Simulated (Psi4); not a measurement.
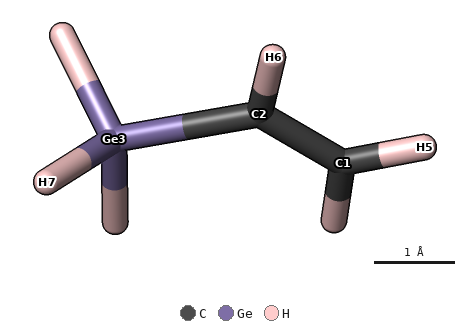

*The structure as given in the input (stick view, seen at a tilt; atoms are numbered from 1 in the order of the input). Sticks mark near contacts.*

Bond lengths as drawn: C–C 1.33 Å, C–Ge 1.94 Å, C–H 1.09 Å and Ge–H 1.54 Å.

C2H6Ge: single-point calculation

The run: single-point calculation of C2H6Ge, SMILES C=[CH][GeH3]. Method and program: TPSSh/def2-SVP, RKS (Psi4 1.11).

The geometry comes from this level: PBE0-D4/def2-TZVP.

The program's output:
```
Psi4 1.11 release

   => Loading Basis Set <=

    Name: DEF2-SVP
    Role: ORBITAL
    Keyword: BASIS

         ---------------------------------------------------------
                                   SCF
                              RKS Reference
                        1 Threads,   1525 MiB Core
         ---------------------------------------------------------

  ==> Geometry <==

    Molecular point group: c1
    Full point group: C1

    Geometry (in Angstrom), charge = 0, multiplicity = 1:

       Center              X                  Y                   Z               Mass
    ------------   -----------------  -----------------  -----------------  -----------------
         C           -1.078546488152     1.299684238415    -1.529162927478    12.000000000000
         C           -0.243246488152     1.229284238415    -0.499962927478    12.000000000000
         GE           0.236253511848    -0.439615761585     0.360637072522    73.921177761000
         H           -1.546346488152     0.415184238415    -1.952462927478     1.007825032230
         H           -1.334146488152     2.246384238415    -1.997662927478     1.007825032230
         H            0.195953511848     2.148184238415    -0.117462927478     1.007825032230
         H            1.754653511848    -0.676515761585     0.274537072522     1.007825032230
         H           -0.504046488152    -1.586615761585    -0.346962927478     1.007825032230
         H           -0.156246488152    -0.414015761585     1.848737072522     1.007825032230

  Running in c1 symmetry.

  Rotational constants: A =      1.09656  B =      0.12758  C =      0.11934 [cm^-1]
  Rotational constants: A =  32874.10533  B =   3824.68346  C =   3577.59355 [MHz]
  Nuclear repulsion =  173.167985513141787

  Charge       = 0
  Multiplicity = 1
  Electrons    = 50
  Nalpha       = 25
  Nbeta        = 25

  ==> Algorithm <==

  SCF Algorithm Type is DF.
  DIIS enabled.
  MOM disabled.
  Fractional occupation disabled.
  Guess Type is SAD.
  Energy threshold   = 1.00e-06
  Density threshold  = 1.00e-06
  Integral threshold = 1.00e-12

  ==> Primary Basis <==

  Basis Set: DEF2-SVP
    Blend: DEF2-SVP
    Number of shells: 42
    Number of basis functions: 90
    Number of Cartesian functions: 95
    Spherical Harmonics?: true
    Max angular momentum: 2

  ==> DFT Potential <==

   => LibXC <=

    Version 7.1.2

   => Composite Functional: TPSSH <=

    TPSSh Hyb-GGA Exchange-Correlation Functional

    Deriv               =              1
    GGA                 =           TRUE
    Meta                =           TRUE

    Exchange Hybrid     =           TRUE
    MP2 Hybrid          =          FALSE

   => Exchange Functionals <=

    0.9000   Tao, Perdew, Staroverov & Scuseria

   => Exact (HF) Exchange <=

    0.1000               HF

   => Correlation Functionals <=

    1.0000   Tao, Perdew, Staroverov & Scuseria

   => LibXC Density Thresholds  <==

    XC_HYB_MGGA_XC_TPSSH:  1.00E-15

   => Molecular Quadrature <=

    Radial Scheme          =       TREUTLER
    Pruning Scheme         =           NONE
    Nuclear Scheme         =       TREUTLER

    Blocking Scheme        =         OCTREE
    BS radius alpha        =              1
    Pruning alpha          =              1
    Radial Points          =             75
    Spherical Points       =            302
    Total Points           =         194614
    Total Blocks           =           1481
    Max Points             =            256
    Max Functions          =             89
    Weights Tolerance      =       1.00E-15

   => Loading Basis Set <=

    Name: (DEF2-SVP AUX)
    Role: JKFIT
    Keyword: DF_BASIS_SCF

  ==> Integral Setup <==

  DFHelper Memory: AOs need 0.035 GiB; user supplied 0.139 GiB.
  SCF_SUBTYPE=INCORE selected. In-core MEM_DF algorithm will be used.
  Using in-core AOs.

  ==> MemDFJK: Density-Fitted J/K Matrices <==

    J tasked:                   Yes
    K tasked:                   Yes
    wK tasked:                   No
    Memory [MiB]:               142
    Algorithm:                 Core
    Schwarz Cutoff:           1E-12
    Mask sparsity (%):       1.7284
    Fitting Condition:        1E-10

   => Auxiliary Basis Set <=

  Basis Set: (DEF2-SVP AUX)
    Blend: DEF2-UNIVERSAL-JKFIT
    Number of shells: 146
    Number of basis functions: 524
    Number of Cartesian functions: 669
    Spherical Harmonics?: true
    Max angular momentum: 5

  Cached 100.0% of DFT collocation blocks in 0.979 [GiB].

  Minimum eigenvalue in the overlap matrix is 3.0677095555E-03.
  Reciprocal condition number of the overlap matrix is 5.8618696589E-04.
    Using symmetric orthogonalization.

  ==> Pre-Iterations <==

  SCF Guess: Superposition of Atomic Densities via on-the-fly atomic UHF (no occupation information).

   -------------------------
    Irrep   Nso     Nmo
   -------------------------
     A         90      90
   -------------------------
    Total      90      90
   -------------------------

  ==> Iterations <==

                           Total Energy        Delta E     RMS |[F,P]|

   @DF-RKS iter SAD: -2153.01222760781002   -2.15301e+03   0.00000e+00
   @DF-RKS iter   1: -2154.86385719590453   -1.85163e+00   2.75466e-02 DIIS/ADIIS
   @DF-RKS iter   2: -2149.95667392059522    4.90718e+00   6.95045e-02 DIIS/ADIIS/DAMP=30%
   @DF-RKS iter   3: -2141.21634895296938    8.74032e+00   1.29914e-02 DIIS/ADIIS/DAMP=30%
   @DF-RKS iter   4: -2151.21420852795654   -9.99786e+00   8.82769e-03 DIIS/ADIIS/DAMP=30%
   @DF-RKS iter   5: -2154.32464392613838   -3.11044e+00   5.12580e-03 DIIS/ADIIS/DAMP=30%
   @DF-RKS iter   6: -2155.55453252500138   -1.22989e+00   3.51721e-03 DIIS/ADIIS/DAMP=30%
   @DF-RKS iter   7: -2155.11046295701044    4.44070e-01   6.10781e-04 DIIS/ADIIS/DAMP=30%
   @DF-RKS iter   8: -2156.39077491375019   -1.28031e+00   3.28169e-04 DIIS/ADIIS/DAMP=30%
   @DF-RKS iter   9: -2156.37052208386331    2.02528e-02   1.03641e-04 DIIS/ADIIS/DAMP=30%
   @DF-RKS iter  10: -2156.40756044577347   -3.70384e-02   6.15608e-05 DIIS/DAMP=30%
   @DF-RKS iter  11: -2156.44746017037278   -3.98997e-02   2.60978e-05 DIIS/DAMP=30%
   @DF-RKS iter  12: -2156.45411201588786   -6.65185e-03   1.43940e-05 DIIS/DAMP=30%
   @DF-RKS iter  13: -2156.44796824387959    6.14377e-03   1.39799e-05 DIIS/DAMP=30%
   @DF-RKS iter  14: -2156.45135588953781   -3.38765e-03   6.67995e-06 DIIS/DAMP=30%
   @DF-RKS iter  15: -2156.45125348918282    1.02400e-04   1.74154e-06 DIIS/DAMP=30%
   @DF-RKS iter  16: -2156.44993174727324    1.32174e-03   9.35620e-07 DIIS/DAMP=30%
   @DF-RKS iter  17: -2156.44963383935965    2.97908e-04   2.94692e-07 DIIS/DAMP=30%
   @DF-RKS iter  18: -2156.44938398569138    2.49854e-04   1.45352e-07 DIIS/DAMP=30%
   @DF-RKS iter  19: -2156.44928897124555    9.50144e-05   8.95715e-08 DIIS/DAMP=30%
   @DF-RKS iter  20: -2156.44929575718652   -6.78594e-06   4.02062e-08 DIIS/DAMP=30%
   @DF-RKS iter  21: -2156.44928367451939    1.20827e-05   1.35295e-08 DIIS/DAMP=30%
   @DF-RKS iter  22: -2156.44929642672651   -1.27522e-05   6.01650e-09 DIIS/DAMP=30%
   @DF-RKS iter  23: -2156.44929498915417    1.43757e-06   2.07070e-09 DIIS/DAMP=30%
   @DF-RKS iter  24: -2156.44929695034762   -1.96119e-06   3.13023e-09 DIIS/DAMP=30%
   @DF-RKS iter  25: -2156.44929619942468    7.50923e-07   2.43837e-09 DIIS/DAMP=30%
  Energy and wave function converged.

  ==> Post-Iterations <==

   Electrons on quadrature grid:
      Ntotal   =   49.9999774866 ; deviation = -2.251e-05

    Orbital Energies [Eh]
    ---------------------

    Doubly Occupied:

       1A   -398.418111     2A    -49.558446     3A    -44.063323
       4A    -44.063205     5A    -44.063129     6A    -10.135621
       7A    -10.128242     8A     -6.142429     9A     -4.310629
      10A     -4.310236    11A     -4.310103    12A     -1.145165
      13A     -1.145033    14A     -1.144673    15A     -1.142682
      16A     -1.142477    17A     -0.739061    18A     -0.570741
      19A     -0.513241    20A     -0.440310    21A     -0.390308
      22A     -0.333724    23A     -0.324921    24A     -0.298540
      25A     -0.265985

    Virtual:

      26A     -0.021110    27A      0.041226    28A      0.057177
      29A      0.074908    30A      0.078541    31A      0.090917
      32A      0.110573    33A      0.175082    34A      0.223250
      35A      0.289009    36A      0.295726    37A      0.327223
      38A      0.348550    39A      0.364232    40A      0.393439
      41A      0.424841    42A      0.460443    43A      0.476746
      44A      0.510986    45A      0.536694    46A      0.556297
      47A      0.609016    48A      0.622458    49A      0.668190
      50A      0.679708    51A      0.708699    52A      0.766417
      53A      0.823694    54A      0.860578    55A      0.892512
      56A      0.917543    57A      1.137901    58A      1.203367
      59A      1.259211    60A      1.392522    61A      1.419488
      62A      1.571777    63A      1.601679    64A      1.618299
      65A      1.659698    66A      1.681332    67A      1.702421
      68A      1.764882    69A      1.786009    70A      1.831722
      71A      1.853395    72A      1.865894    73A      1.901354
      74A      1.915293    75A      1.971040    76A      2.043027
      77A      2.081454    78A      2.299719    79A      2.322743
      80A      2.340116    81A      2.433162    82A      2.499437
      83A      2.530666    84A      2.631577    85A      2.702697
      86A      2.719286    87A      2.778678    88A      2.796656
      89A      3.001176    90A      3.253163

    Final Occupation by Irrep:
              A
    DOCC [    25 ]
    NA   [    25 ]
    NB   [    25 ]

  @DF-RKS Final Energy: -2156.44929619942468

   => Energetics <=

    Nuclear Repulsion Energy =            173.1679855131417867
    One-Electron Energy =               -3344.6458619896884557
    Two-Electron Energy =                1098.1056628986696069
    DFT Exchange-Correlation Energy =     -83.0770826215475040
    Empirical Dispersion Energy =           0.0000000000000000
    VV10 Nonlocal Energy =                  0.0000000000000000
    Total Energy =                      -2156.4492961994246798

Computation Completed

Properties will be evaluated at   0.000000,   0.000000,   0.000000 [a0]

Properties computed using the SCF density matrix

 Multipole Moments:

 ------------------------------------------------------------------------------------
     Multipole            Electronic (a.u.)      Nuclear  (a.u.)        Total (a.u.)
 ------------------------------------------------------------------------------------

 L = 1.  Multiply by 2.5417464519 to convert [e a0] to [Debye]
 Dipole X            :          3.6236593           -3.7054211           -0.0817618
 Dipole Y            :         -5.9179557            6.1202785            0.2023228
 Dipole Z            :          5.3955210           -5.5286704           -0.1331494
 Magnitude           :                                                    0.2556331

 ------------------------------------------------------------------------------------

	total time  =         21 seconds =       0.35 minutes

    Psi4 run time: 0:00:20.81
```

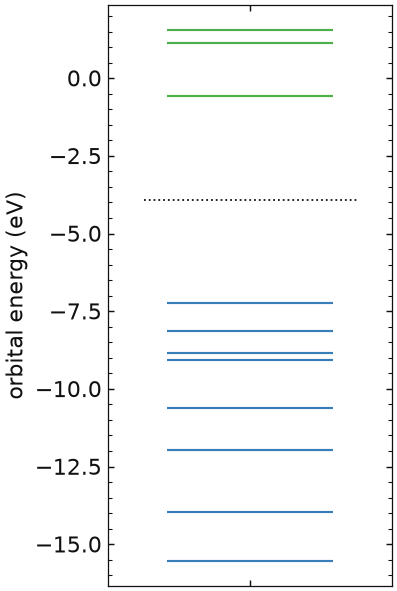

*Orbital energies near the frontier; the dotted line parts filled from empty levels, and levels within 0.02 eV of each other stand side by side.*

Highest filled −7.24 eV, lowest empty −0.57 eV, 6.67 eV apart.

This output came from the following input.

Input file (job.dat):
```
memory 1600 mb

molecule m {
  0 1
  C     -0.771400     0.825400    -1.091100
  C      0.063900     0.755000    -0.061900
  Ge     0.543400    -0.913900     0.798700
  H     -1.239200    -0.059100    -1.514400
  H     -1.027000     1.772100    -1.559600
  H      0.503100     1.673900     0.320600
  H      2.061800    -1.150800     0.712600
  H     -0.196900    -2.060900     0.091100
  H      0.150900    -0.888300     2.286800
  symmetry c1
}

set basis def2-SVP
set reference rks
set scf_type df
set damping_percentage 30

E, wfn = energy("tpssh", return_wfn=True)
```

Command:
```bash
psi4 -i job.dat -o job.out -n 1
```

Results in brief:

| quantity | value |
| --- | --- |
| outcome | converged |
| total energy | −2156.449296 hartree |
| basis functions | 90 |
| HOMO | −7.24 eV |
| LUMO | −0.57 eV |
| dipole moment | 0.65 D |
| hardware | 1 thread of Intel Xeon (Granite Rapids), 64 GiB of memory available, shared host |
| wall time | 22 s |
| peak memory | 1.3 GiB |
